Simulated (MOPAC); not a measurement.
**[C2H12PSi2]+ (SMILES [SiH3]CC[SiH2][PH3+]) at PM3 (COSMO methanol)**

What is the vertical singlet–triplet gap of [C2H12PSi2]+ at PM3 (COSMO methanol)? 

Program for the calculation: MOPAC 23.2.5.

3 further runs of the same task are left out: 1 that didn't finish, 2 set aside as unsound or not needed.

### 1 Starting point

[C2H12PSi2]+ has 17 atoms, charge +1, and is taken as a singlet. As SMILES, `[SiH3]CC[SiH2][PH3+]`. The shape is that of a GFN2-xTB optimisation. This is one conformer, not always the lowest.

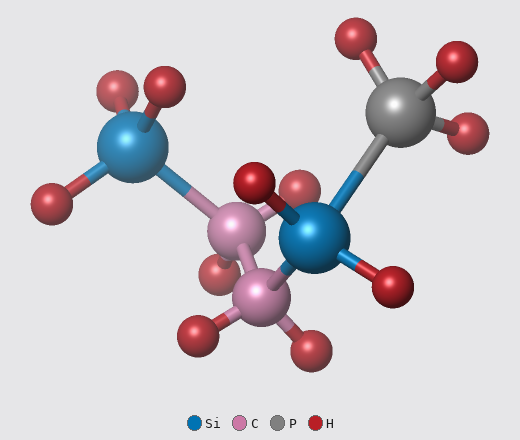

Viewed from a chosen angle; silicon blue, carbon pink, phosphorus grey, hydrogen red.

### 2 The charge distribution at PM3 (COSMO methanol)

The input, mol.xyz:

```xyz
17

Si     0.496870     1.315830    -1.743200
C      1.241350     0.583360    -0.132650
C      1.165830    -0.945020    -0.016240
Si    -0.578570    -1.654300     0.221330
P     -1.621990     0.055120     1.487710
H      1.138930     0.657880    -2.874190
H     -0.938720     0.961600    -1.684930
H      0.676150     2.760110    -1.705600
H      2.291560     0.871450    -0.077250
H      0.764810     1.035760     0.746910
H      1.619840    -1.390070    -0.904400
H      1.784870    -1.271060     0.828410
H     -1.506900    -1.704730    -0.907290
H     -0.715710    -2.756460     1.176980
H     -1.052960     0.437430     2.682230
H     -2.883710    -0.249310     1.954990
H     -1.881640     1.292400     0.947170
```

The input, c2h12psi2.mop:

```
PM3 PL DISP 1SCF CHARGE=1 SINGLET EPS=32.6 AUX(PRECISION=9) THREADS=1
mol.xyz

Si  0.49687 1  1.31583 1 -1.74320 1
C   1.24135 1  0.58336 1 -0.13265 1
C   1.16583 1 -0.94502 1 -0.01624 1
Si -0.57857 1 -1.65430 1  0.22133 1
P  -1.62199 1  0.05512 1  1.48771 1
H   1.13893 1  0.65788 1 -2.87419 1
H  -0.93872 1  0.96160 1 -1.68493 1
H   0.67615 1  2.76011 1 -1.70560 1
H   2.29156 1  0.87145 1 -0.07725 1
H   0.76481 1  1.03576 1  0.74691 1
H   1.61984 1 -1.39007 1 -0.90440 1
H   1.78487 1 -1.27106 1  0.82841 1
H  -1.50690 1 -1.70473 1 -0.90729 1
H  -0.71571 1 -2.75646 1  1.17698 1
H  -1.05296 1  0.43743 1  2.68223 1
H  -2.88371 1 -0.24931 1  1.95499 1
H  -1.88164 1  1.29240 1  0.94717 1
```

The run is started by

```bash
obabel mol.xyz -omop -xk "PM3 PL DISP 1SCF CHARGE=1 SINGLET EPS=32.6 AUX(PRECISION=9) THREADS=1" -O c2h12psi2.mop
mopac c2h12psi2.mop
```

c2h12psi2.out:

```text
MOPAC v23.2.5
PM3 CALCULATION RESULTS
[...]
           Empirical Formula: C2 H12 Si2 P  =    17 atoms
      MOLECULAR POINT GROUP   :   C1
[...]
     SCF FIELD WAS ACHIEVED
[...]
                              SUM =         82.92039 KCAL/MOL = FINAL HEAT OF FORMATION
          VAN DER WAALS AREA      =        171.14 SQUARE ANGSTROMS
          TOTAL ENERGY            =       -683.89028 EV
          ELECTRONIC ENERGY       =       -730.65530 EV
          CORE-CORE REPULSION     =         46.76503 EV
          DIELECTRIC ENERGY       =         -2.60227 EV
          COSMO AREA              =        171.14 SQUARE ANGSTROMS
          COSMO VOLUME            =        180.79 CUBIC ANGSTROMS
          IONIZATION POTENTIAL    =         10.195426 EV
          HOMO LUMO ENERGIES (EV) =        -10.195 -0.879
          NO. OF FILLED LEVELS    =         16
[...]
                             CARTESIAN COORDINATES
   1   Si        0.496870000     1.315830000    -1.743200000
   2    C        1.241350000     0.583360000    -0.132650000
   3    C        1.165830000    -0.945020000    -0.016240000
   4   Si       -0.578570000    -1.654300000     0.221330000
   5    P       -1.621990000     0.055120000     1.487710000
   6    H        1.138930000     0.657880000    -2.874190000
   7    H       -0.938720000     0.961600000    -1.684930000
   8    H        0.676150000     2.760110000    -1.705600000
   9    H        2.291560000     0.871450000    -0.077250000
  10    H        0.764810000     1.035760000     0.746910000
  11    H        1.619840000    -1.390070000    -0.904400000
  12    H        1.784870000    -1.271060000     0.828410000
  13    H       -1.506900000    -1.704730000    -0.907290000
[...]
              NET ATOMIC CHARGES AND DIPOLE CONTRIBUTIONS
  ATOM NO.   TYPE          CHARGE      No. of ELECS.   s-Pop       p-Pop
    1         Si           0.558926        3.4411     0.93740     2.50368
    2          C          -0.253865        4.2539     1.18078     3.07309
    3          C          -0.291591        4.2916     1.18408     3.10751
    4         Si           0.686331        3.3137     0.98100     2.33267
    5          P           1.336306        3.6637     1.34264     2.32105
    6          H          -0.134753        1.1348     1.13475
    7          H          -0.138011        1.1380     1.13801
    8          H          -0.138223        1.1382     1.13822
    9          H           0.067328        0.9327     0.93267
   10          H           0.055028        0.9450     0.94497
   11          H           0.083545        0.9165     0.91645
   12          H           0.075699        0.9243     0.92430
[...]
 DIPOLE           X         Y         Z       TOTAL
 POINT-CHG.    -4.275    -2.027     4.283     6.381
 HYBRID        -0.216     0.575     0.811     1.018
 SUM           -4.491    -1.451     5.094     6.944
[...]
 * JOB ENDED NORMALLY *
[...]
```

It took 0.04 s on 1 thread of Arm Neoverse N1, shared host.

Atomic charges (e):

| atom | program's own |
| --- | --- |
| Si1 | +0.559 |
| C2 | -0.254 |
| C3 | -0.292 |
| Si4 | +0.686 |
| P5 | +1.336 |
| H6 | -0.135 |
| H7 | -0.138 |
| H8 | -0.138 |
| H9 | +0.067 |
| H10 | +0.055 |
| H11 | +0.084 |
| H12 | +0.076 |
| H13 | -0.147 |
| H14 | -0.155 |
| H15 | -0.202 |
| H16 | -0.203 |
| H17 | -0.199 |

### 3 The triplet

Changes to mol.xyz since step 2:

```diff
@@ -1,3 +1,3 @@
 17
-
+C2H12PSi2
 Si     0.496870     1.315830    -1.743200
```

The input, calc.mop:

```
UHF EPS=32.6 TRIPLET PL DISP CHARGE=1 1SCF PM3 AUX(PRECISION=6) T=10M THREADS=1
C2H12PSi2

Si  0.49687 1  1.31583 1 -1.74320 1
C   1.24135 1  0.58336 1 -0.13265 1
C   1.16583 1 -0.94502 1 -0.01624 1
Si -0.57857 1 -1.65430 1  0.22133 1
P  -1.62199 1  0.05512 1  1.48771 1
H   1.13893 1  0.65788 1 -2.87419 1
H  -0.93872 1  0.96160 1 -1.68493 1
H   0.67615 1  2.76011 1 -1.70560 1
H   2.29156 1  0.87145 1 -0.07725 1
H   0.76481 1  1.03576 1  0.74691 1
H   1.61984 1 -1.39007 1 -0.90440 1
H   1.78487 1 -1.27106 1  0.82841 1
H  -1.50690 1 -1.70473 1 -0.90729 1
H  -0.71571 1 -2.75646 1  1.17698 1
H  -1.05296 1  0.43743 1  2.68223 1
H  -2.88371 1 -0.24931 1  1.95499 1
H  -1.88164 1  1.29240 1  0.94717 1
```

The run is started by

```bash
obabel mol.xyz -omop -xk "UHF EPS=32.6 TRIPLET PL DISP CHARGE=1 1SCF PM3 AUX(PRECISION=6) T=10M THREADS=1" -O calc.mop
mopac calc.mop
```

calc.out (excerpt; [...] marks lines left out):

```text
MOPAC v23.2.5
PM3 CALCULATION RESULTS
[...]
           Empirical Formula: C2 H12 Si2 P  =    17 atoms
      MOLECULAR POINT GROUP   :   C1
[...]
     SCF FIELD WAS ACHIEVED
[...]
                              SUM =        173.51251 KCAL/MOL = FINAL HEAT OF FORMATION
          VAN DER WAALS AREA      =        171.14 SQUARE ANGSTROMS
          TOTAL ENERGY            =       -679.96183 EV
          ELECTRONIC ENERGY       =       -726.72686 EV
          CORE-CORE REPULSION     =         46.76503 EV
          DIELECTRIC ENERGY       =         -2.47687 EV
          COSMO AREA              =        171.14 SQUARE ANGSTROMS
          COSMO VOLUME            =        180.79 CUBIC ANGSTROMS
          IONIZATION POTENTIAL    =          6.627214 EV
          ALPHA SOMO LUMO (EV)    =         -6.627 -0.924
          BETA  SOMO LUMO (EV)    =        -10.090 -3.707
[...]
                             CARTESIAN COORDINATES
   1   Si        0.496870000     1.315830000    -1.743200000
   2    C        1.241350000     0.583360000    -0.132650000
[...]
              NET ATOMIC CHARGES AND DIPOLE CONTRIBUTIONS
  ATOM NO.   TYPE          CHARGE      No. of ELECS.   s-Pop       p-Pop
    1         Si           0.592479        3.4075     0.93045     2.47707
    2          C          -0.271221        4.2712     1.18874     3.08248
    3          C          -0.190585        4.1906     1.26448     2.92611
    4         Si           0.500215        3.4998     1.28012     2.21966
    5          P           1.307465        3.6925     1.35720     2.33534
    6          H          -0.134768        1.1348     1.13477
    7          H          -0.132462        1.1325     1.13246
    8          H          -0.137638        1.1376     1.13764
    9          H           0.120170        0.8798     0.87983
   10          H           0.076193        0.9238     0.92381
   11          H           0.110301        0.8897     0.88970
   12          H           0.115137        0.8849     0.88486
[...]
 DIPOLE           X         Y         Z       TOTAL
 POINT-CHG.    -1.600    -0.282     3.627     3.974
 HYBRID        -0.605    -0.023     0.848     1.042
 SUM           -2.205    -0.305     4.475     4.998
[...]
                    (S**2)  =    2.015552
[...]
 * JOB ENDED NORMALLY *
[...]
```

Run time: 0.1 s. Hardware: 1 thread of Arm Neoverse N1, shared host.

Atomic charges (e):

| atom | program's own |
| --- | --- |
| Si1 | +0.592 |
| C2 | -0.271 |
| C3 | -0.191 |
| Si4 | +0.500 |
| P5 | +1.307 |
| H6 | -0.135 |
| H7 | -0.132 |
| H8 | -0.138 |
| H9 | +0.120 |
| H10 | +0.076 |
| H11 | +0.110 |
| H12 | +0.115 |
| H13 | -0.171 |
| H14 | -0.187 |
| H15 | -0.202 |
| H16 | -0.199 |
| H17 | -0.196 |

### 4 Results

At PM3 (COSMO methanol):

| quantity | value |
| --- | --- |
| singlet: total energy | -25.13250 Eh |
| singlet: HOMO energy | -10.20 eV |
| singlet: LUMO energy | -0.88 eV |
| singlet: HOMO–LUMO gap | 9.32 eV |
| singlet: heat of formation | 82.9 kcal/mol |
| triplet: total energy | -24.98814 Eh |
| triplet: HOMO energy (over α and β) | -6.63 eV |
| triplet: LUMO energy (over α and β) | -3.71 eV |
| triplet: heat of formation | 173.5 kcal/mol |
| triplet: ⟨S²⟩ | 2.016 |
| vertical energy of the triplet above the singlet | 3.928 eV |

**Reading.** At this shape the triplet lies 3.93 eV (379 kJ/mol) above the singlet.
